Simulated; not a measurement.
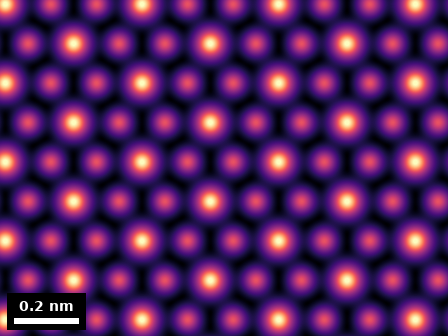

Map of the projected electrostatic potential of C (P6_3/mmc, No. 194) along [001]. Computed as the sum of neutral-atom potentials (tabulated electron scattering factors, B = 0.5 Å²) projected along the beam and smoothed by 0.25 Å; brighter is more positive. The display is stretched by a gamma of 0.6; percentages refer to the linear signal. Structure: the end point of a relaxation at fixed volume with DFT PBE, spin-orbit coupling, plane waves, PAW.

What can be read from this image?

Answer. The columns repeat on a hexagonal net with a repeat of 2.47 Å (plane group p6mm). The brightest columns hold 2 C per repeat; in falling brightness follow 1 C (about 45 %). Brightness is counted from the darkest point of the image. The shortest distance between visible columns is 1.42 Å in projection. Along the beam the structure repeats every 8.24 Å (by the cell; the image doesn't show it).

| column | atoms along the beam per repeat | peak brightness |
| --- | --- | --- |
| C | 2 C | 100 % |
| C | 1 C | 45 % |

What mean inner potential do neutral atoms give for this crystal?

Answer. About 11 V (the sum of the forward scattering factors over the cell volume; bonding usually lowers the true value).

Time and hardware: a run of the PBE fixed-volume relaxation with spin-orbit coupling behind this (4 atoms in its input) took 14 s of wall time on 4 threads (processor not recorded). The program was a development build.
